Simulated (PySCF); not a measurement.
# One shape, several levels: B2H2Cl2F2 (SMILES F[BH-]1[Cl+][BH-](F)[Cl+]1)

Aim: a comparison of 5 runs (TPSSh/3-21G, B3LYP/6-31G*, CAM-B3LYP/cc-pVDZ, PBE0/def2-SVP) of B2H2Cl2F2. 

The results are computed with PySCF 2.14.0.

## Step 1: The system as given

B2H2Cl2F2: 8 atoms, total charge 0, spin state singlet. As SMILES, `F[BH-]1[Cl+][BH-](F)[Cl+]1`. The coordinates come from a GFN2-xTB relaxation.

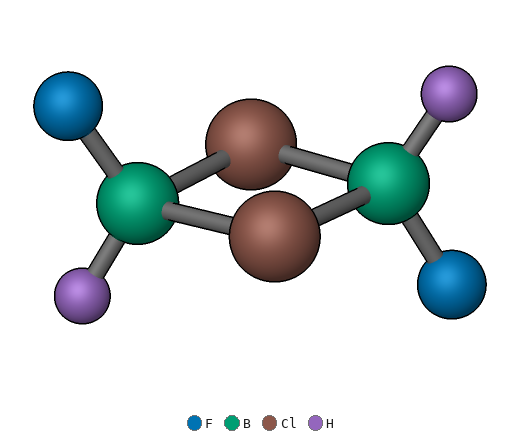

The structure, seen from a chosen angle (fluorine blue, boron teal, chlorine brown, hydrogen purple).

## Step 2: Energy and gradient at TPSSh/3-21G (run 1)

geometry.xyz

```xyz
8
B2Cl2F2H2
F      1.122440    -1.305340     1.484010
B      1.135460    -0.277090     0.631330
Cl     0.383430    -0.841240    -1.055950
B     -1.132390     0.278350    -0.630380
F     -1.193040     1.292100    -1.497560
Cl    -0.349060     0.893240     1.024390
H      2.152670     0.297430     0.509510
H     -2.119510    -0.337450    -0.465350
```

input.py

```python
# F[BH-]1[Cl+][BH-](F)[Cl+]1
from pyscf import gto, dft

molecule = gto.Mole()
molecule.atom = 'geometry.xyz'
molecule.verbose = 4
molecule.max_memory = 1860
molecule.basis = '3-21g'
molecule.build()

myscf = dft.RKS(molecule)
myscf.xc = 'tpssh'
myscf.grids.level = 5
myscf.conv_tol = 1e-10
myscf.kernel()
if not myscf.converged:
    myscf = myscf.newton().run(myscf.mo_coeff, myscf.mo_occ)

e_tot = myscf.e_tot
print(f'total energy: {e_tot:.8f} hartree')
grad = myscf.nuc_grad_method().kernel()
myscf.analyze()
```

On the command line:

```sh
OMP_NUM_THREADS=1 python input.py
```

What it wrote:

```text
PySCF version 2.14.0

[... 98 lines left out ...]
MO #1   energy= -100.726381518676  occ= 2
[... 12 lines left out ...]
MO #14  energy= -6.79061406657099  occ= 2
[... 12 lines left out ...]
MO #27  energy= -0.386434550811837 occ= 2
[... 12 lines left out ...]
MO #40  energy= 0.234263563317051  occ= 0
[... 12 lines left out ...]
MO #53  energy= 0.719388647301631  occ= 0
[... 12 lines left out ...]
MO #66  energy= 3.64990708097484   occ= 0
[... 77 lines left out ...]
Dipole moment(X, Y, Z, Debye):  0.03219,  0.01762,  0.00395
```

Wall time 37 s (1 thread of Intel Xeon at 2.70GHz, shared host); peak memory 0.66 GiB.

## Step 3: Energy and forces at B3LYP/6-31G(d) (spherical functions) (run 2)

input.py

```python
import pyscf.grad
from pyscf import gto, dft

mol = gto.M(
    atom='''
F      1.122440    -1.305340     1.484010
B      1.135460    -0.277090     0.631330
Cl     0.383430    -0.841240    -1.055950
B     -1.132390     0.278350    -0.630380
F     -1.193040     1.292100    -1.497560
Cl    -0.349060     0.893240     1.024390
H      2.152670     0.297430     0.509510
H     -2.119510    -0.337450    -0.465350
''',
    verbose=4,
    max_memory=1860,
    basis='6-31g*',
)

mf = dft.RKS(mol)
mf.xc = 'b3lyp'
mf.grids.level = 5
mf.conv_tol = 1e-10
mf.kernel()
if not mf.converged:
    mf = mf.newton().run(mf.mo_coeff, mf.mo_occ)

energy = mf.e_tot
print(f'total energy: {energy:.8f} hartree')
grad = mf.Gradients().kernel()
mf.analyze()
```

On the command line:

```sh
OMP_NUM_THREADS=1 python input.py
```

What it wrote:

```text
PySCF version 2.14.0

[... 104 lines left out ...]
MO #6   energy= -9.50400000711597  occ= 2
[... 17 lines left out ...]
MO #24  energy= -0.475865241965572 occ= 2
[... 17 lines left out ...]
MO #42  energy= 0.357485451507619  occ= 0
[... 17 lines left out ...]
MO #60  energy= 0.854218984275231  occ= 0
[... 17 lines left out ...]
MO #78  energy= 1.44818051065074   occ= 0
[... 17 lines left out ...]
MO #96  energy= 3.11652324253952   occ= 0
[... 107 lines left out ...]
Dipole moment(X, Y, Z, Debye):  0.04641,  0.03430, -0.00478
```

It took 51 s on 1 thread of Intel Xeon at 2.70GHz, shared host; peak memory 0.95 GiB.

Runs 3 to 4 aren't shown in full; the table further down has their settings and results.

## Step 4: Energy and forces at PBE0/def2-SVP (run 5)

mol.xyz

```xyz
8
B2Cl2F2H2
F      1.122440    -1.305340     1.484010
B      1.135460    -0.277090     0.631330
Cl     0.383430    -0.841240    -1.055950
B     -1.132390     0.278350    -0.630380
F     -1.193040     1.292100    -1.497560
Cl    -0.349060     0.893240     1.024390
H      2.152670     0.297430     0.509510
H     -2.119510    -0.337450    -0.465350
```

job.py

```python
# F[BH-]1[Cl+][BH-](F)[Cl+]1
import pyscf.grad
from pyscf import gto, dft

mol = gto.Mole()
mol.atom = 'mol.xyz'
mol.charge = 0
mol.verbose = 4
mol.basis = 'def2-svp'
mol.max_memory = 1860
mol.build()

mf = dft.RKS(mol)
mf.xc = 'pbe0'
mf.grids.level = 5
mf.conv_tol = 1e-10
mf.kernel()
if not mf.converged:
    mf = mf.newton().run(mf.mo_coeff, mf.mo_occ)

etot = mf.e_tot
print('E(%s) = %.9f' % ('PBE0', etot))
grad = mf.Gradients().kernel()
dip = mf.dip_moment()
pop, q = mf.mulliken_pop()
```

On the command line:

```sh
OMP_NUM_THREADS=1 python job.py
```

What it wrote:

```text
PySCF version 2.14.0

[... 73 lines left out ...]
converged SCF energy = -1170.11209817301
[... 13 lines left out ...]
Dipole moment(X, Y, Z, Debye):  0.05366,  0.03538, -0.00352
[... 111 lines left out ...]
charge of    7H =     -0.03033
```

Wall time 52 s (1 thread of Intel Xeon at 2.70GHz, shared host); peak memory 1 GiB.

## Step 5: All runs side by side

| run | level | Cartesian functions | energy (Eh) | dipole moment (D) | HOMO energy (eV) | LUMO energy (eV) | wall time |
| --- | --- | --- | --- | --- | --- | --- | --- |
| 1 | TPSSh/3-21G | no | -1165.367428 | 0.04 | -8.88 | -0.57 | 37 s |
| 2 | B3LYP/6-31G* (spherical functions) | no | -1171.122903 | 0.06 | -9.00 | -0.49 | 51 s |
| 3 | B3LYP/6-31G* (Cartesian functions) | yes | -1171.132582 | 0.06 | -9.00 | -0.50 | 44 s |
| 4 | CAM-B3LYP/cc-pVDZ | no | -1171.106282 | 0.06 | -10.65 | 1.13 | 91 s |
| 5 | PBE0/def2-SVP | no | -1170.112098 | 0.06 | -9.32 | 0.08 | 52 s |

## Step 6: What came out

| quantity | value |
| --- | --- |
| run 5: total energy | -1170.11210 Eh |
| run 5: dipole moment | 0.06 D |
| run 5: HOMO energy | -9.32 eV |
| run 5: LUMO energy | 0.08 eV |
| run 5: HOMO–LUMO gap | 9.41 eV |
| run 5: largest force on an atom | 1.053 eV/Å |

**Reading.** The dipole moment runs from 0.04 D (TPSSh/3-21G) to 0.06 D (PBE0/def2-SVP). The two ends differ in method and basis. The HOMO–LUMO gap runs from 8.30 eV (TPSSh/3-21G) to 11.78 eV (CAM-B3LYP/cc-pVDZ). Totals of different functionals can't be ranked against each other. All runs together took 4.6 min, the longest 91 s.
